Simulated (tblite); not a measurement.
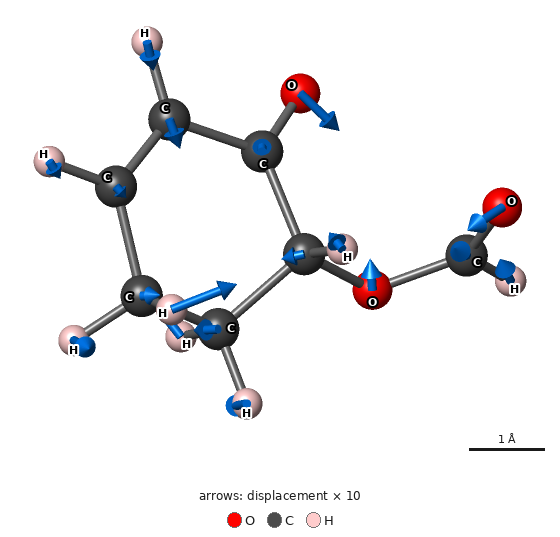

This is a relaxation of C7H8O3. The starting structure is drawn; blue arrows show the displacements, magnified 10 times. The two geometries are superimposed by the best rigid fit.

Style: ball-and-stick. Shown at a tilt.

Level of theory: GFN2-xTB geometry optimisation, gas phase (tblite). 

Question: What did the optimiser do to the structure, and how much energy did it gain?

Answer: The largest moves after the best rigid fit, 0.094 Å, are those of H atoms. By element the largest moves are H 0.094 Å, O 0.076 Å, C 0.052 Å. Near-neighbour distances that change, for instance: C–O 1.226 → 1.195 Å, C–C 1.486 → 1.466 Å, C–O 1.342 → 1.323 Å, C–H 1.108 → 1.092 Å. Bond angles that change, for instance: C–C–O 118.3° → 124.2°, C–C–C 117.3° → 113.7°, C–C–H 108.0° → 110.9°. Over 42 geometry steps the energy falls by 3.76 kcal/mol.

The GFN2-xTB geometry optimisation behind this (18 atoms in its input) took 0.28 s of wall time on one thread of Arm Neoverse V1, with a peak memory of 0.18 GiB. The host was shared, so the time is rough.
